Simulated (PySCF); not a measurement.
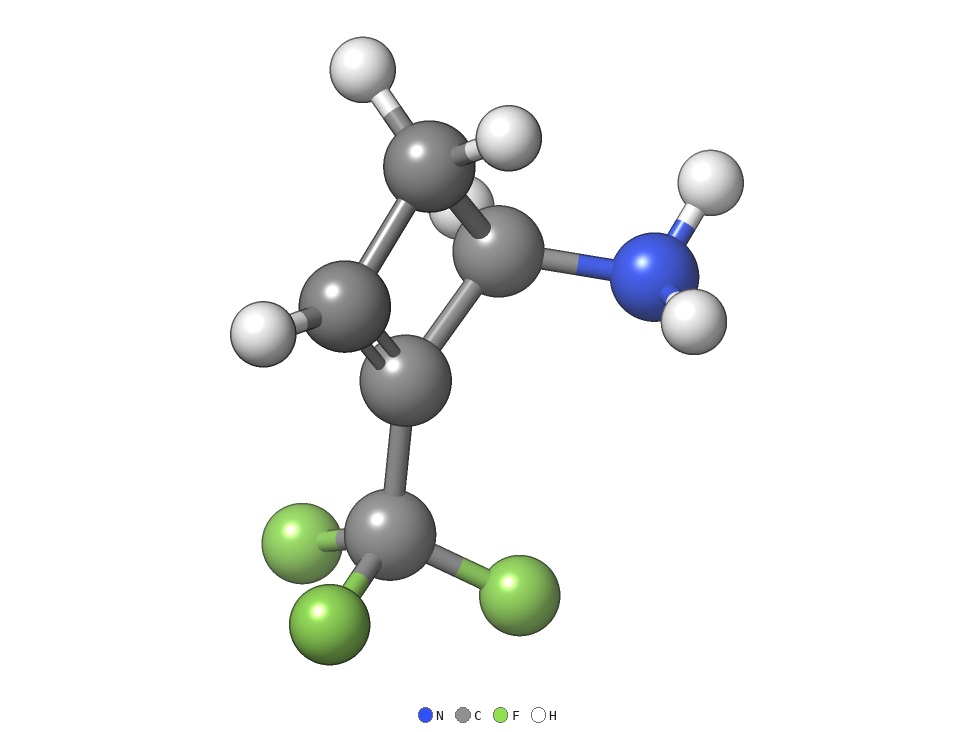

Geometry: an image of a reaction path computed with GFN2-xTB, not a minimum. Properties computed with PBE0/pcSseg-1, gas phase (PySCF 2.14.0).

What does the calculation give?

The species is C5H6F3N (`N[C@@H]1CC=C1C(F)(F)F`).
- dipole moment: 3.99 D
- HOMO energy (Kohn–Sham orbital): −7.04 eV
- LUMO energy (Kohn–Sham orbital): −0.68 eV
- HOMO–LUMO gap: 6.36 eV

Time and hardware: the PBE0/pcSseg-1 NMR shielding run behind this (15 atoms in its input) took 17 s of wall time on one thread of Intel Xeon 6975P-C, with a peak memory of 0.84 GiB. The host was shared with other jobs.
